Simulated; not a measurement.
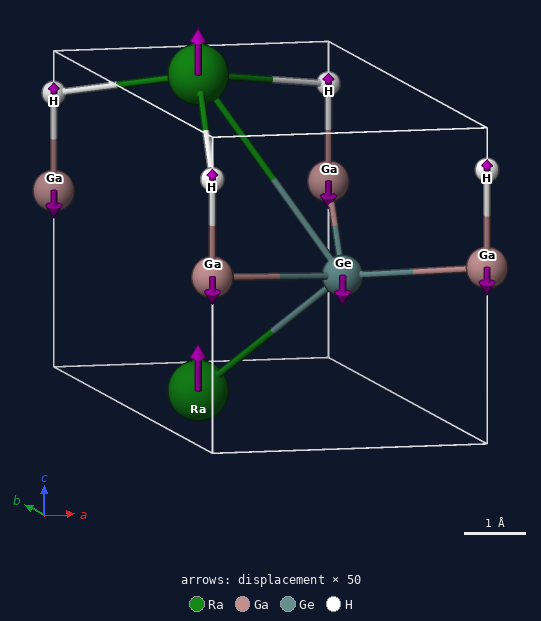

This is a relaxation of solid RaGaGeH (built on the BaGaGeH-type type) (coarse preliminary run). The starting structure is drawn; purple arrows show the displacements (the part carried along by the change of the cell is left out), 50 times their true length.

The picture is a ball-and-stick view of the cell of the calculation, seen from a free direction.

Case: volume 25.703 Å^3/atom.

Method: DFT PBE, scalar-relativistic, plane waves, PAW. Set-up: plane-wave cutoff 600 eV; k-point mesh 4 × 4 × 4; occupations gaussian; smearing width 0.05 eV; no spin polarisation; cell relaxed at fixed volume; force threshold 0.04 eV/Å; at most 40 steps.

Question: Which element moves most?

Answer: Radium: up to 0.017 Å, against 0.011 Å for germanium.

Question: Describe the change and its energy.

Answer: After 1 accepted move (3 points after the start) the energy has fallen by 0.4 meV per atom. Largest force component: 0.058 eV/Å at the start, 0.012 eV/Å at the end. The pressure goes from −3.18 to −3.25 GPa. The line search rejected the trial step at point 1 of the run. At 1 point the geometry stayed and the basis and grid were re-selected for the new cell (energy shift of less than 0.05 meV per atom at most each time). The largest move relative to the cell is that of the Ra atom, 0.017 Å along +c. Largest moves by element: Ra 0.017 Å, Ge 0.011 Å, Ga 0.010 Å, H 0.004 Å. The drawn cell changes at constant volume: a = b 4.574 → 4.586 Å (+0.3 %), c 5.675 → 5.645 Å (−0.5 %). Among the contacts that change: Ge–Ra 3.652 → 3.628 Å, Ge–Ra 4.113 → 4.126 Å, H–Ra 2.757 → 2.767 Å, Ga–Ge 2.709 → 2.715 Å. The space group stays P3m1 (No. 156). Cost: 17 s on 2 threads of Arm Neoverse V1, on a shared host, peak memory 0.6 GiB.
